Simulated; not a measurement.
# LiFeP: structure and electronic properties, part 2 of 3

The task, for LiFeP: find the equilibrium cell.

DFT PBE+D3(BJ), scalar-relativistic, plane waves, PAW. The steps go on from the part before.

### 3 Coarse relaxation

File input.yaml:

```yaml
crystal:
  lattice:
    - [3.6938, 0.0, 0.0]
    - [0.0, 3.6938, 0.0]
    - [0.0, 0.0, 6.0446]
  atoms:
    - { symbol: Li, position: [0.5, 0.0, 0.76] }
    - { symbol: Li, position: [0.0, 0.5, 0.24] }
    - { symbol: Fe, position: [0.0, 0.0, 0.0] }
    - { symbol: Fe, position: [0.5, 0.5, 0.0] }
    - { symbol: P, position: [0.5, 0.0, 0.24] }
    - { symbol: P, position: [0.0, 0.5, 0.76] }
basis:
  ecutwfc: 420
kpoints:
  mp_grid: { grid: [6, 6, 4] }
hamiltonian:
  xc: pbe
  dispersion: d3bj
scf:
  occupations: { method: gaussian, width: 0.1 }
output:
  forces: true
  stress: true
  eigenvalues: true
relax:
  adjacent_minimum: "off"
  f_tol: 0.05
  max_steps: 80
  cell: { stress_tol: 0.5 }
```

On the command line:

```console
> dft run input.yaml --threads 2 --pin off --max-ram 5120MiB --backend cpu --events-out ev --progress --plain --runs-dir out
```

Log:

```text
Warning: RAYON_NUM_THREADS=2 ignored (pool sized by the plan → 2); use --threads N
Engine: dft, x86_64-unknown-linux-gnu
Pseudopotentials: kind: paw
Pseudopotential: Li, paw, valence charge 3, recommended cutoff 420 eV (normal), Li.paw
Pseudopotential: Fe, paw, valence charge 16, recommended cutoff 420 eV (normal), Fe.paw
Pseudopotential: P, paw, valence charge 5, recommended cutoff 420 eV (normal), P.paw
Functional definition: PBE
  parameter kappa = 0.804
  parameter beta = 0.06672455060314922
  exchange = pbe_x(kappa = kappa, mu = beta*pi^2/3)
  correlation = pbe_c(beta = beta)
Crystal: 6 atoms, lattice volume = 82.473 Å³
Basis set: ecut = 420 eV, 1581 PW (Γ), exchange–correlation on 50×50×90 points (8 copies of the dense FFT grid, shifted against one another)
Bands: 30, of which v1, the nominal top of the filled ones, is band 24 counted from 1 (23 counted from 0)
Symmetry: 16 space group operations
Space group: P4/nmm (ITA 129), of the structure as read, at distance tolerance 4.4e-5 Å
k-points: 30 of 144
Non-local potential: Li, projectors of the file, l = 0: 3, l = 1: 2, l = 2: 1
Non-local potential: Fe, projectors of the file, l = 0: 3, l = 1: 2, l = 2: 3, l = 3: 1
Non-local potential: P, projectors of the file, l = 0: 2, l = 1: 2, l = 2: 2
PAW form: soft (Blöchl's): semilocal exchange-correlation on the pseudo side does not see the compensation charge
PAW one-centre angular grid: Li, 110 points (default); XC on 64 Gauss nodes
PAW one-centre angular grid: Fe, 590 points (default); XC on 64 Gauss nodes
PAW one-centre angular grid: P, 110 points (default); XC on 64 Gauss nodes
Initial density: superposition of atomic densities (neutral atoms: chi_scale 0, normalization atom), corrected by the library's trained network
Initial wavefunctions: pseudopotential atomic-orbital guess
Functional: x = pbe(κ = 0.804, μ = 0.2195149727645171), c = pbe(β = 0.06672455060314922)
SCF iter   1: F=—  HF=-10885.923332 eV  |F-HF|=—  |Δ(HF+E_count)|=         —  Δρ=3.18e-3  dr2=6.88e-3  ethr=1.77e-3  ⟨swp⟩=6.0  Hψ=3829  notcnv=0
preconditioner: auto → LDOS  [metal: Δε(μ)=0.021 eV  Ē_g=5.932 eV  σ=0.100 eV  W_gap=0.12  n_scr=20 (ndim 8)  ℏωp=21.6 eV  f_vac=0.018  D(μ)=5.01/eV (n_scr^D=46)  β→1.0]
SCF iter   2: F=—  HF=-10885.923881 eV  |F-HF|=—  |Δ(HF+E_count)|=   5.50e-4  Δρ=2.13e-3  dr2=3.29e-3  ethr=1.43e-5  ⟨swp⟩=2.0  Hψ=1550  notcnv=0
SCF iter   3: F=—  HF=-10885.923284 eV  |F-HF|=—  |Δ(HF+E_count)|=   5.98e-4  Δρ=8.01e-4  dr2=2.76e-4  ethr=6.85e-6  ⟨swp⟩=2.0  Hψ=1150  notcnv=0
SCF iter   4: F=—  HF=-10885.923204 eV  |F-HF|=—  |Δ(HF+E_count)|=   7.98e-5  Δρ=1.93e-4  dr2=3.13e-5  ethr=5.76e-7  ⟨swp⟩=2.0  Hψ=1230  notcnv=0
SCF iter   5: F=—  HF=-10885.923182 eV  |F-HF|=—  |Δ(HF+E_count)|=   2.21e-5  Δρ=5.09e-5  dr2=1.49e-6  ethr=6.52e-8  ⟨swp⟩=2.0  Hψ=1096  notcnv=0
SCF iter   6: F=—  HF=-10885.923182 eV  |F-HF|=—  |Δ(HF+E_count)|=   4.36e-7  Δρ=2.54e-5  dr2=6.12e-7  ethr=3.10e-9  ⟨swp⟩=2.2  Hψ=1103  notcnv=0
SCF iter   7: F=—  HF=-10885.923182 eV  |F-HF|=—  |Δ(HF+E_count)|=   1.43e-8  Δρ=1.26e-5  dr2=1.09e-7  ethr=1.27e-9  ⟨swp⟩=1.4  Hψ=879  notcnv=0
SCF iter   8: F=-10885.923182 eV  HF=-10885.923182 eV  |F-HF|=2.55e-11  |Δ(HF+E_count)|=   8.73e-9  Δρ=9.89e-7  dr2=6.50e-10  ethr=2.08e-10  ⟨swp⟩=6.8  Hψ=3417  notcnv=0
SCF 1 converged in 8 iterations: F = -10885.923182 eV  dr2 = 6.50e-10
relax step   1: F+E_penalty+E_count = -10885.92318240 eV  Δ(F+E_penalty+E_count) = +0.000e0 eV  max|allowed force component| = 2.323e0 eV/Å  Δτ_max = 0.0000 Å  P = -6.428 GPa  Ω = 82.473 Å³  (8 SCF iters, dr2 threshold 1.00e-7 eV, accepted)
Crystal: 6 atoms, lattice volume = 79.489 Å³
Basis set: ecut = 420 eV, 1555 PW (Γ), exchange–correlation on 50×50×90 points (8 copies of the dense FFT grid, shifted against one another)
Initial density: handed on by an earlier stage of this run
Initial wavefunctions: those handed on with the density
iter 1 solved again at ethr=1.17e-3 eV; its pass at ethr=3.10e-3 eV (dr2=5.63e-1 eV) is discarded
SCF iter   1: F=—  HF=-10886.999309 eV  |F-HF|=—  |Δ(HF+E_count)|=         —  Δρ=2.08e-2  dr2=5.77e-1  ethr=1.17e-3  ⟨swp⟩=1.0  Hψ=4521  notcnv=0
preconditioner: auto → Kerker (q_TF=auto, 2.508 Å⁻¹)  [metal: Δε(μ)=0.053 eV  Ē_g=6.162 eV  σ=0.100 eV  W_gap=0.29  n_scr=20 (ndim 8)  ℏωp=22.0 eV  f_vac=0.004  D(μ)=4.81/eV (n_scr^D=46)]
SCF iter   2: F=—  HF=-10886.962937 eV  |F-HF|=—  |Δ(HF+E_count)|=   3.64e-2  Δρ=8.44e-3  dr2=1.53e-1  ethr=1.17e-3  ⟨swp⟩=2.0  Hψ=1062  notcnv=0
SCF iter   3: F=—  HF=-10886.945744 eV  |F-HF|=—  |Δ(HF+E_count)|=   1.72e-2  Δρ=2.49e-3  dr2=1.71e-2  ethr=3.20e-4  ⟨swp⟩=1.9  Hψ=1009  notcnv=0
SCF iter   4: F=—  HF=-10886.943474 eV  |F-HF|=—  |Δ(HF+E_count)|=   2.27e-3  Δρ=1.41e-3  dr2=1.89e-3  ethr=3.56e-5  ⟨swp⟩=1.7  Hψ=983  notcnv=0
SCF iter   5: F=—  HF=-10886.943191 eV  |F-HF|=—  |Δ(HF+E_count)|=   2.82e-4  Δρ=5.81e-4  dr2=2.40e-4  ethr=3.94e-6  ⟨swp⟩=2.0  Hψ=1202  notcnv=0
SCF iter   6: F=—  HF=-10886.943123 eV  |F-HF|=—  |Δ(HF+E_count)|=   6.79e-5  Δρ=3.45e-4  dr2=9.86e-5  ethr=5.01e-7  ⟨swp⟩=2.3  Hψ=1383  notcnv=0
SCF iter   7: F=—  HF=-10886.943123 eV  |F-HF|=—  |Δ(HF+E_count)|=   4.37e-7  Δρ=1.16e-4  dr2=8.74e-6  ethr=2.05e-7  ⟨swp⟩=2.1  Hψ=1194  notcnv=0
SCF iter   8: F=-10886.943126 eV  HF=-10886.943125 eV  |F-HF|=2.95e-7  |Δ(HF+E_count)|=   2.67e-6  Δρ=2.10e-5  dr2=3.91e-7  ethr=1.25e-9  ⟨swp⟩=5.4  Hψ=4390  notcnv=0
SCF 2 converged in 8 iterations: F = -10886.943126 eV  dr2 = 3.91e-7
relax step   2: F+E_penalty+E_count = -10886.94312579 eV  Δ(F+E_penalty+E_count) = -1.020e0 eV  max|allowed force component| = 1.535e0 eV/Å  Δτ_max = 0.1945 Å  P = -4.836 GPa  Ω = 79.489 Å³  energy of the carried Pulay correction = +5.895e-4 eV  (8 SCF iters, dr2 threshold 6.00e-7 eV, accepted)
Crystal: 6 atoms, lattice volume = 76.558 Å³
Basis set: ecut = 420 eV, 1491 PW (Γ), exchange–correlation on 50×50×90 points (8 copies of the dense FFT grid, shifted against one another)
iter 1 solved again at ethr=8.80e-4 eV; its pass at ethr=3.10e-3 eV (dr2=4.22e-1 eV) is discarded
SCF iter   1: F=—  HF=-10887.644446 eV  |F-HF|=—  |Δ(HF+E_count)|=         —  Δρ=1.82e-2  dr2=4.32e-1  ethr=8.80e-4  ⟨swp⟩=1.0  Hψ=4784  notcnv=0
preconditioner: auto → Kerker (q_TF=auto, 2.524 Å⁻¹)  [metal: Δε(μ)=0.052 eV  Ē_g=6.449 eV  σ=0.100 eV  W_gap=0.28  n_scr=20 (ndim 8)  ℏωp=22.5 eV  f_vac=0.001  D(μ)=4.77/eV (n_scr^D=46)]
SCF iter   2: F=—  HF=-10887.614992 eV  |F-HF|=—  |Δ(HF+E_count)|=   2.95e-2  Δρ=7.63e-3  dr2=1.20e-1  ethr=8.80e-4  ⟨swp⟩=2.0  Hψ=1061  notcnv=0
SCF iter   3: F=—  HF=-10887.599546 eV  |F-HF|=—  |Δ(HF+E_count)|=   1.54e-2  Δρ=2.29e-3  dr2=1.32e-2  ethr=2.50e-4  ⟨swp⟩=2.0  Hψ=1041  notcnv=0
SCF iter   4: F=—  HF=-10887.597504 eV  |F-HF|=—  |Δ(HF+E_count)|=   2.04e-3  Δρ=1.44e-3  dr2=1.78e-3  ethr=2.76e-5  ⟨swp⟩=1.9  Hψ=1000  notcnv=0
SCF iter   5: F=—  HF=-10887.597242 eV  |F-HF|=—  |Δ(HF+E_count)|=   2.63e-4  Δρ=4.85e-4  dr2=2.58e-4  ethr=3.70e-6  ⟨swp⟩=2.0  Hψ=1223  notcnv=0
SCF iter   6: F=—  HF=-10887.597248 eV  |F-HF|=—  |Δ(HF+E_count)|=   6.18e-6  Δρ=3.91e-4  dr2=5.22e-5  ethr=5.37e-7  ⟨swp⟩=2.3  Hψ=1412  notcnv=0
SCF iter   7: F=—  HF=-10887.597239 eV  |F-HF|=—  |Δ(HF+E_count)|=   8.40e-6  Δρ=9.49e-5  dr2=5.63e-6  ethr=1.09e-7  ⟨swp⟩=2.8  Hψ=1515  notcnv=0
SCF iter   8: F=-10887.597242 eV  HF=-10887.597242 eV  |F-HF|=3.74e-8  |Δ(HF+E_count)|=   2.96e-6  Δρ=2.55e-5  dr2=5.31e-7  ethr=1.25e-9  ⟨swp⟩=5.2  Hψ=4398  notcnv=0
SCF 3 converged in 8 iterations: F = -10887.597242 eV  dr2 = 5.31e-7
relax step   3: F+E_penalty+E_count = -10887.59724231 eV  Δ(F+E_penalty+E_count) = -6.541e-1 eV  max|allowed force component| = 1.002e0 eV/Å  Δτ_max = 0.1949 Å  P = -0.212 GPa  Ω = 76.558 Å³  energy of the carried Pulay correction = +1.190e-3 eV  (8 SCF iters, dr2 threshold 6.00e-7 eV, accepted)
[... 13 lines left out ...]
relax step   4: F+E_penalty+E_count = -10887.84459130 eV  Δ(F+E_penalty+E_count) = -2.473e-1 eV  max|allowed force component| = 2.383e-1 eV/Å  Δτ_max = 0.1998 Å  P = +0.149 GPa  Ω = 74.976 Å³  energy of the carried Pulay correction = +1.523e-3 eV  (8 SCF iters, dr2 threshold 6.00e-7 eV, accepted)
[... 12 lines left out ...]
relax step   5: F+E_penalty+E_count = -10887.86102459 eV  Δ(F+E_penalty+E_count) = -1.643e-2 eV  max|allowed force component| = 5.705e-2 eV/Å  Δτ_max = 0.0535 Å  P = +0.178 GPa  Ω = 75.544 Å³  energy of the carried Pulay correction = +1.403e-3 eV  (7 SCF iters, dr2 threshold 6.00e-7 eV, accepted)
[... 10 lines left out ...]
relax step   6: F+E_penalty+E_count = -10887.86139214 eV  Δ(F+E_penalty+E_count) = -3.675e-4 eV  max|allowed force component| = 3.523e-3 eV/Å  Δτ_max = 0.0057 Å  P = -0.044 GPa  Ω = 75.562 Å³  energy of the carried Pulay correction = +1.399e-3 eV  (6 SCF iters, dr2 threshold 2.03e-7 eV, accepted)
Basis set: ecut = 420 eV, 1483 PW (Γ), exchange–correlation on 50×50×80 points (8 copies of the dense FFT grid, shifted against one another)
Initial wavefunctions: pseudopotential atomic-orbital guess (no wavefunctions were taken with the density)
iter 1 solved again at ethr=2.62e-7 eV; its pass at ethr=3.10e-3 eV (dr2=1.26e-4 eV) is discarded
SCF iter   1: F=—  HF=-10887.860086 eV  |F-HF|=—  |Δ(HF+E_count)|=         —  Δρ=8.66e-5  dr2=7.42e-7  ethr=2.62e-7  ⟨swp⟩=3.0  Hψ=6217  notcnv=0
preconditioner: auto → Kerker (q_TF=auto, 2.530 Å⁻¹)  [metal: Δε(μ)=0.004 eV  Ē_g=6.491 eV  σ=0.100 eV  W_gap=0.02  n_scr=20 (ndim 8)  ℏωp=22.6 eV  f_vac=0.000  D(μ)=4.59/eV (n_scr^D=46)]
SCF iter   2: F=—  HF=-10887.860097 eV  |F-HF|=—  |Δ(HF+E_count)|=   1.05e-5  Δρ=5.01e-5  dr2=6.23e-7  ethr=1.55e-9  ⟨swp⟩=2.0  Hψ=1641  notcnv=0
SCF iter   3: F=—  HF=-10887.860097 eV  |F-HF|=—  |Δ(HF+E_count)|=   4.58e-7  Δρ=1.06e-5  dr2=2.93e-8  ethr=1.30e-9  ⟨swp⟩=2.7  Hψ=1558  notcnv=0
SCF iter   4: F=—  HF=-10887.860097 eV  |F-HF|=—  |Δ(HF+E_count)|=   1.08e-8  Δρ=3.71e-6  dr2=8.32e-9  ethr=6.11e-11  ⟨swp⟩=2.3  Hψ=1319  notcnv=0
iter 5 did not close the SCF: its close was put off for the readings that it lacked (scf_convergence_deferred on its scf_iter line)
SCF iter   5: F=-10887.860097 eV  HF=-10887.860097 eV  |F-HF|=6.62e-10  |Δ(HF+E_count)|=   3.19e-9  Δρ=1.72e-6  dr2=1.68e-9  ethr=1.73e-11  ⟨swp⟩=2.0  Hψ=1240  notcnv=0
SCF iter   6: F=-10887.860097 eV  HF=-10887.860097 eV  |F-HF|=2.26e-10  |Δ(HF+E_count)|=  1.09e-11  Δρ=6.51e-7  dr2=5.86e-10  ethr=3.51e-12  ⟨swp⟩=3.7  Hψ=3323  notcnv=0
SCF 7 converged in 6 iterations: F = -10887.860097 eV  dr2 = 5.86e-10
relax step   7: F+E_penalty+E_count = -10887.86009730 eV  Δ(F+E_penalty+E_count) = +1.295e-3 eV  max|allowed force component| = 3.597e-3 eV/Å  Δτ_max = 0.0000 Å  P = -0.041 GPa  Ω = 75.562 Å³  stress off target by 1.13e-1 GPa  SCF on the basis re-selected at this cell (its energy is not comparable with the rows above)  (6 SCF iters)
basis re-selected at this cell: Δ(F+E_penalty+E_count) = +1.295e-3 eV, ΔP = +0.003 GPa vs the last step (what re-selecting the basis moved, of the pressure what is left beyond the Pulay correction that the steps carried, after the strain that the cell walked since its last selection, with what the two solves' SCF thresholds leave and, on support functions, any second-order correction that the steps lacked; it is no measure of the basis error at this ecutwfc). The dense FFT grid was sized anew with the basis: this SCF ran on 25×25×40 points, the steps before it on 25×25×45, so part of this shift can come from that change (see relax.cell in the input reference). This SCF's stress stands 1.13e-1 GPa from its target on what of the cell is left free (relax.cell.stress_tol is 5.00e-1 GPa) and its largest allowed force component is 3.60e-3 eV/Å (relax.f_tol is 5.00e-2 eV/Å): within both
SCF converged after 6 iterations
Free energy (F): -10887.860097 eV
Harris-Foulkes:  -10887.860097 eV  (|F-HF|=2.26e-10)
Internal energy: -10887.837145 eV  (E = F + TS)
E sigma→0 (E₀):  -10887.848621 eV
Entropy (-TS):   -0.022952 eV (-3.825 meV/atom)
Fermi energy:    10.440057 eV
--- Per-component energies (eV) ---
  E_band       = -765.867678
  E_kinetic    = 909.852328
  E_local      = -8047.140722  (includes V_loc(G=0)·N_el)
  E_nonlocal   = 429.150631
  E_hartree    = 3519.958779
  E_xc         = -388.122527
  E_vxc        = -463.431550  (∫ρ·V_xc dr)
  E_paw        = -3910.521446  (= ΣΔE_a)
  E_vpaw       = -634.219684  (= ΣTr[D̂ρ^β])
  E_aug_tail   = 0.001642  (compensation charges beyond the density's cutoff)
  E_ewald      = -3398.827985
  E_disp       = -2.187845  (pairwise vdW)
  E_smearing   = -0.022952  (= −TS)
  E_closure    = -0.000000  (closes the sum)
  Σ components = -10887.860097   (vs F -10887.860097, Δ=0.00e0)
--- Forces (eV/Å), atoms counted from 1 ---
  atom   1  Li     0.00000000     0.00000000     0.00359692
  atom   2  Li    -0.00000000     0.00000000    -0.00359692
  atom   3  Fe     0.00000000     0.00000000    -0.00000000
  atom   4  Fe    -0.00000000     0.00000000     0.00000000
  atom   5  P      0.00000000     0.00000000     0.00079696
  atom   6  P     -0.00000000     0.00000000    -0.00079696
  max |Σ_I F_I| component: 3.47e-18 eV/Å
--- Stress (GPa, compression-positive) ---
       -0.112915       0.000000       0.000000
        0.000000      -0.112915      -0.000000
        0.000000      -0.000000       0.101426
  P = ⅓ Tr σ = -0.0415 GPa (-0.415 kbar)
--- Band table (eV; the first three rows and the last of 30) ---
  k-point 0: bands = ["-76.1084", "-76.0663", "-42.3585", "-42.3585", "-42.1787", "-42.1787", "-42.0880", "-42.0435", "-35.3262", "-35.3145", "-2.0981", "-0.1155", "4.6597", "5.7330", "6.5541", "6.5541", "7.5629", "7.6821", "7.6821", "9.6350", "9.6554", "10.6337", "10.6337", "10.6383", "11.5853", "12.5743", "14.0439", "14.0439", "14.9708", "15.7618"]
  k-point 1: bands = ["-76.1084", "-76.0663", "-42.3585", "-42.3585", "-42.1787", "-42.1787", "-42.0880", "-42.0435", "-35.3260", "-35.3147", "-2.0211", "-0.3070", "4.9005", "5.8175", "6.4853", "6.4853", "7.5636", "7.7926", "7.7926", "9.6780", "9.7725", "10.6368", "10.7065", "10.7065", "11.5853", "11.6850", "13.4899", "13.4899", "15.3781", "15.5502"]
  k-point 2: bands = ["-76.1084", "-76.0663", "-42.3585", "-42.3585", "-42.1787", "-42.1787", "-42.0880", "-42.0435", "-35.3258", "-35.3149", "-1.9292", "-0.5038", "5.0964", "5.9652", "6.4260", "6.4260", "7.5643", "7.8942", "7.8942", "9.7228", "10.1316", "10.6350", "10.6810", "10.7996", "10.7996", "11.5853", "13.0503", "13.0503", "15.0921", "15.9596"]
  k-point 29: bands = ["-76.0873", "-76.0873", "-42.3843", "-42.3843", "-42.1604", "-42.1604", "-42.0650", "-42.0650", "-35.3186", "-35.3186", "0.2038", "0.2038", "4.6998", "4.6998", "6.4542", "6.4542", "7.7498", "7.7498", "8.3508", "8.3508", "8.6350", "8.6350", "9.5021", "9.5021", "10.2339", "10.2339", "12.0024", "12.0024", "16.1896", "16.1896"]
--- Relaxed structure (6 steps of the walk, 6 accepted, 1 SCFs on fresh bases) ---
  F+E_penalty+E_count = -10887.86009730 eV   max|allowed force component| = 3.597e-3 eV/Å   (the final SCF, on the basis selected at the relaxed cell)
  cell:  # Å, volume = 75.5615 Å³
    - [3.635027848358524, -6.486287058428716e-34, 0.0]
    - [-6.486287058428716e-34, 3.635027848358524, 0.0]
    - [0.0, 0.0, 5.718540816053362]
  atoms:
    - { symbol: Li, position: [0.5, -2.4440404500284892e-36, 0.6527375371572426] }
    - { symbol: Li, position: [3.2824821044132385e-35, 0.5, 0.34726246284275764] }
    - { symbol: Fe, position: [4.107345756297848e-36, 8.146801500094905e-37, -1.3631897083164863e-18] }
    - { symbol: Fe, position: [0.5, 0.5, -1.3631897083164863e-18] }
    - { symbol: P, position: [0.5, -4.073400750047475e-36, 0.21581722595061223] }
    - { symbol: P, position: [-4.2533092831745504e-35, 0.5, 0.784182774049388] }
```

It took 38 s on 2 threads of Intel Xeon at 2.70GHz, shared host; peak memory 0.44 GiB.

Relaxation path:

| step | energy from step 1 (eV/cell) | largest force component (eV/Å) | pressure (GPa) | volume (Å³) |
| --- | --- | --- | --- | --- |
| 1 | 0.0000 | 2.3231 | -6.43 | 82.47 |
| 2 | -1.0199 | 1.5350 | -4.84 | 79.49 |
| 3 | -1.6741 | 1.0016 | -0.21 | 76.56 |
| 4 | -1.9214 | 0.2383 | 0.15 | 74.98 |
| 5 | -1.9378 | 0.0570 | 0.18 | 75.54 |
| 6 | -1.9382 | 0.0035 | -0.04 | 75.56 |
| 7 | -1.9369 | 0.0036 | -0.04 | 75.56 |

Step 1 is the start. Step 7 repeats the geometry before it on a plane-wave basis chosen anew for that cell, so its energy need not be comparable with the rows above.

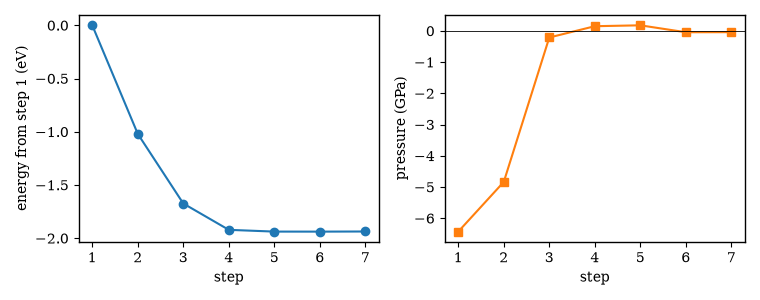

Energy and pressure along the relaxation.

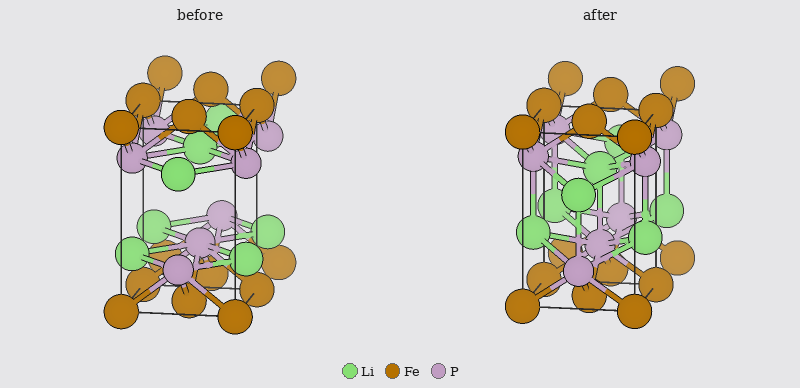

The structure before (left) and after (right) the relaxation, drawn at the same scale.

|  | before | after | change |
| --- | --- | --- | --- |
| a (Å) | 3.694 | 3.635 | -1.6 % |
| b (Å) | 3.694 | 3.635 | -1.6 % |
| c (Å) | 6.045 | 5.719 | -5.4 % |
| volume (Å³/atom) | 13.75 | 12.59 | -8.4 % |
| shortest distance (Å) | 2.349 | 2.197 | -6.5 % |
| space group (0.01 Å) | P4/nmm | P4/nmm | same |

The run keeps the 16 symmetry operations of the start, so it could not have lowered the symmetry.

[end of part 2 of 3]
